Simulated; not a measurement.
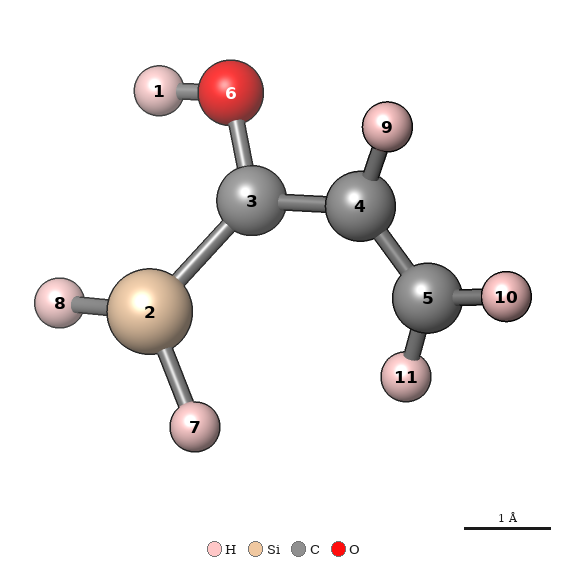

Orthographic view. Distant atoms are faded towards the background colour. Computed geometry: PBE0-D4/def2-TZVP optimisation.

List the bonded neighbours of every atom.

H1: O6
Si2: C3, H7, H8
C3: Si2, C4, O6
C4: C3, C5, H9
C5: C4, H10, H11
O6: H1, C3
H7: Si2
H8: Si2
H9: C4
H10: C5
H11: C5

The PBE0-D4/def2-TZVP run behind this (11 atoms in its input) took 98 s of wall time on 4 threads of Intel Xeon Platinum 8488C. The host was shared, and the program was a development build.
